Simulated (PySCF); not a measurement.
Run report: C4F3N, NMR shielding calculation

System: C4F3N, SMILES N#CC#CC(F)(F)F.
Method: GIAO PBE0/pcSseg-1 NMR shielding, non-relativistic, gas phase (PySCF 2.14.0).

The geometry comes from this level: GFN2-xTB, MD frame at 4885.5 fs, 100 K. Figures and captions count atoms from 1; the log counts them from 0 in places.

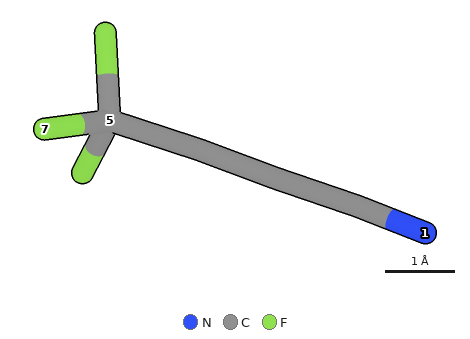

Fig. 1: The input geometry (stick view, seen at a tilt; atoms are numbered from 1 in the order of the input). Bond lengths as drawn: C–C 1.20 to 1.46 Å, C–F 1.32 to 1.39 Å and C–N 1.16 Å.

### Key numbers

```tsv
quantity	value
outcome	converged
total energy	−506.037993 hartree
HOMO	−9.86 eV
LUMO	−2.63 eV
dipole moment	1.00 D
isotropic shielding, N	−62.4 ppm
isotropic shielding, C	63.2 to 117.1 ppm
isotropic shielding, F	202.5 to 237.5 ppm
hardware	1 CPU thread, shared host
wall time	8.9 s
peak memory	0.66 GiB
```

### The input
```
{"job": {"kind": "nmr", "xc": "PBE0", "basis": "pcSseg-1", "pop": false}, "charge": 0, "multiplicity": 1}
N      0.646580     1.497274    -3.989289
C      0.368168     0.985990    -2.989627
C      0.025884     0.430508    -1.770599
C     -0.409185    -0.039209    -0.752569
C     -0.839925    -0.585510     0.525949
F      0.106734    -0.323867     1.502773
F     -1.969200    -0.074796     0.971302
F     -1.044228    -1.900860     0.527161
```

The first line tells a small driver script what to run in PySCF; the rest is the geometry in Å.

Launch command:
```bash
OMP_NUM_THREADS=1 python <driver script> task.json out
```

### Log
```
coarse grid: 8664 points
cycle   1  E = -505.7976360641  dE =  1.499e+00  |g| = 9.761e-01  |ddm| = 3.271e+00
cycle   2  E = -505.4326628155  dE =  3.650e-01  |g| = 1.720e+00  |ddm| = 2.038e+00
cycle   3  E = -505.9463022958  dE = -5.136e-01  |g| = 3.332e-01  |ddm| = 1.393e+00
cycle   4  E = -505.9709465195  dE = -2.464e-02  |g| = 8.863e-02  |ddm| = 2.950e-01
cycle   5  E = -505.9726489773  dE = -1.702e-03  |g| = 2.481e-02  |ddm| = 8.589e-02
cycle   6  E = -505.9727475015  dE = -9.852e-05  |g| = 7.688e-03  |ddm| = 2.200e-02
cycle   7  E = -505.9727576455  dE = -1.014e-05  |g| = 3.606e-03  |ddm| = 6.896e-03
cycle   8  E = -505.9727606334  dE = -2.988e-06  |g| = 8.782e-04  |ddm| = 2.668e-03
final grid: 90640 points
cycle   9  E = -506.0379880234  dE = -3.084e-05  |g| = 5.207e-03  |ddm| = 6.684e-02
cycle  10  E = -506.0379845484  dE =  3.475e-06  |g| = 7.324e-03  |ddm| = 1.002e-02
cycle  11  E = -506.0379930763  dE = -8.528e-06  |g| = 7.234e-04  |ddm| = 5.109e-03
cycle  12  E = -506.0379931191  dE = -4.285e-08  |g| = 5.500e-04  |ddm| = 8.461e-04
cycle  13  E = -506.0379931886  dE = -6.948e-08  |g| = 1.446e-04  |ddm| = 4.601e-04
cycle  14  E = -506.0379931930  dE = -4.401e-09  |g| = 5.226e-05  |ddm| = 1.265e-04
cycle  15  E = -506.0379931934  dE = -4.247e-10  |g| = 1.460e-05  |ddm| = 4.034e-05
```

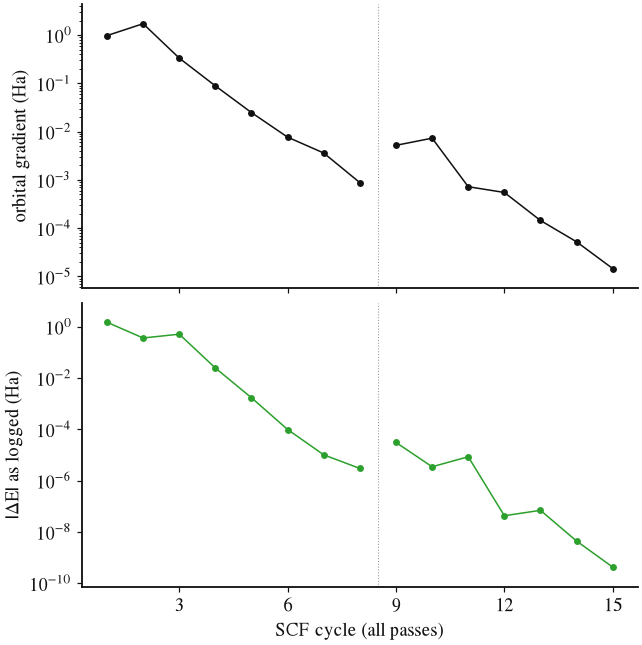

Fig. 2: Convergence of the self-consistent field: orbital gradient and size of the energy change against the SCF cycle. The dotted line marks the change from a coarse to the final integration grid. The first 8 cycles use a coarse grid, the final grid takes over at cycle 9, and the field converges after 15 cycles in all.

```
converged SCF energy = -506.0379931934

GIAO shielding tensors (ppm)
atom      isotropic    diamagn.    paramagn.     s11        s22        s33       span
  0 N      -62.409     338.957    -401.365   -253.190   -250.810    316.774    569.964
  1 C       75.333     263.485    -188.152    -31.691    -31.331    289.022    320.713
  2 C      115.982     245.321    -129.338     47.749     50.594    249.603    201.854
  3 C      117.149     253.609    -136.460     21.914     24.946    304.587    282.673
  4 C       63.214     239.871    -176.657     53.525     67.828     68.291     14.765
  5 F      202.474     475.925    -273.451     90.632    161.030    355.759    265.127
  6 F      237.483     471.066    -233.583    153.854    234.034    324.561    170.707
  7 F      232.994     471.354    -238.359    145.246    220.164    333.574    188.328
```

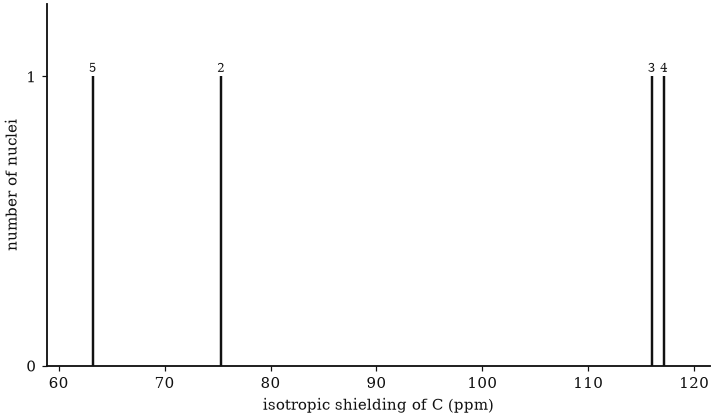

Fig. 3: Isotropic shieldings of the carbon nuclei in this fixed geometry, labelled by atom number; shielding grows to the right, so chemical shift grows to the left. The least shielded is C5 (63.2 ppm), the most shielded C4 (117.1 ppm).

Hardware used: one thread of AMD EPYC 7B13. The machine was shared with other jobs.
